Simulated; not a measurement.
## Electronic structure of ClH$_{2}$NSi (SMILES N=[SiH]Cl) in real space

```yaml
atoms:
  - { symbol: Cl, position_ang: [2.1501, -1.7931, 0.2594] }
  - { symbol: N, position_ang: [0.0160, 0.7426, 0.2204] }
  - { symbol: Si, position_ang: [0.6368, -0.5834, -0.3838] }
  - { symbol: H, position_ang: [0.3233, 1.1886, 1.0748] }
  - { symbol: H, position_ang: [0.0968, -1.1280, -1.6347] }
```

Geometry: r2SCAN-D4/def2-TZVP.

All numbers below come from an electronic-structure code, isolated molecule in a Gaussian basis; Kohn-Sham density functional theory, functional PBE0.

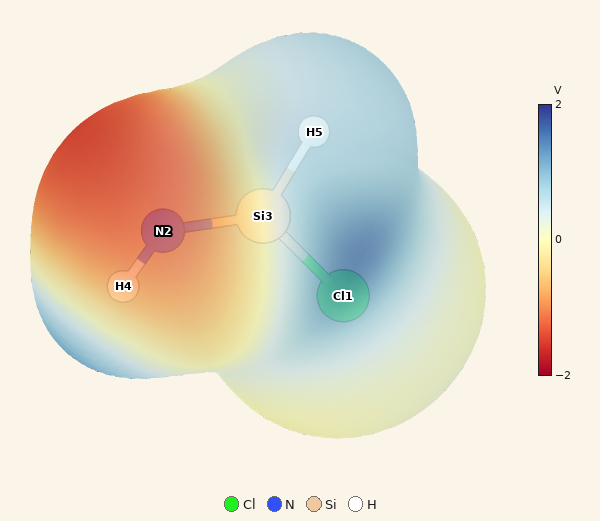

Figure 1. The molecular electrostatic potential painted on the density surface at 0.001 e/bohr³, seen at a tilt; red is negative and blue positive.

Which sites attract a positive test charge, and which a negative one?

A positive charge is drawn to the negative regions and a negative charge to the positive ones. The most negative region (about −1.5 V) lies over N2, the most positive (about +1.5 V) over Si3. N2 is a likely acceptor of a hydrogen bond.

What dipole moment does the calculation give?

Its dipole moment is 1.55 D.

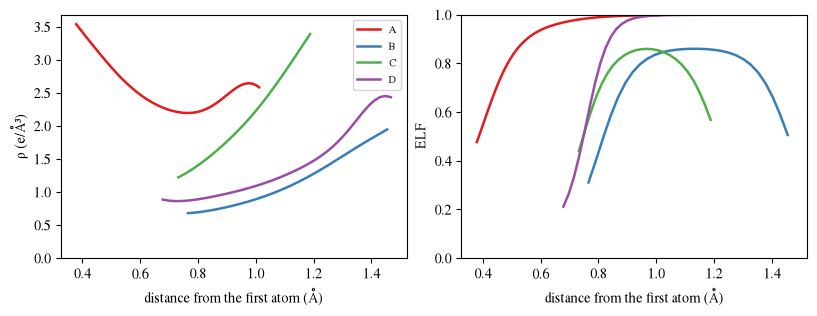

Figure 2. Total electron density and ELF along straight lines between neighbouring atoms. The curves leave out the atomic cores.

Which curve belongs to which contact (N–H, Si–Cl, Si–H and Si–N)? The first atom named is at distance zero.

Curve A: N–H (1.01 Å): ρ at the midpoint is about 2.9 e/Å³; the ELF climbs to about 1 towards the hydrogen, as it does in any bond to H; a covalent bond by its length. Curve B: Si–Cl (2.04 Å): ρ at the midpoint is about 0.92 e/Å³; the ELF peaks at about 0.85 between the atoms; a polar covalent bond. Curve C: Si–N (1.58 Å): ρ is about 1.4 e/Å³ halfway; the ELF peaks at about 0.85 between the atoms; a polar covalent bond. Curve D: Si–H (1.47 Å): ρ at the midpoint is about 0.86 e/Å³; the ELF climbs to about 1 towards the hydrogen.

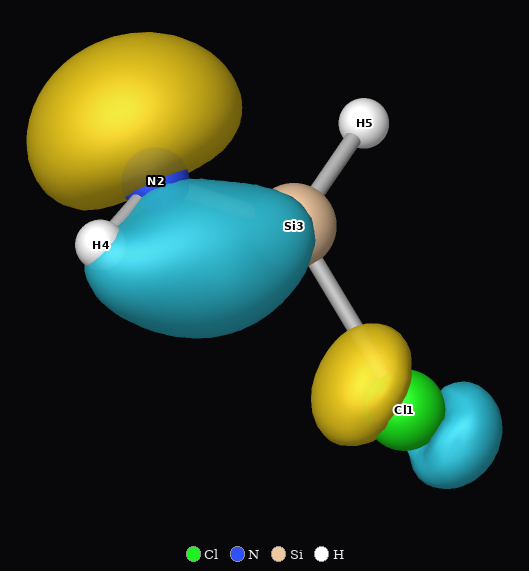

Figure 3. The HOMO−1 at ±0.15 Å⁻³ᐟ² (yellow and cyan are the two phases), seen at a tilt.

Describe this orbital and give its energy.

Its weight (Hirshfeld) is mainly on N2 (about 70 %), Si3 (about 15 %) and Cl1 (about 10 %); it is symmetric in the molecular plane (an in-plane orbital: σ, lone-pair or in-plane π type); largely a lone pair of N2. Its energy is −8.06 eV.

Run time: the run behind this (5 atoms in its input) took 2.3 s of wall time on 2 threads of Arm Neoverse V2. Command: `dft run input.yaml --threads 2 --pin off --max-ram 4350MiB --events-out events.jsonl --progress --plain --runs-dir runs`. The host was shared, so the time is rough. The program was a development build.
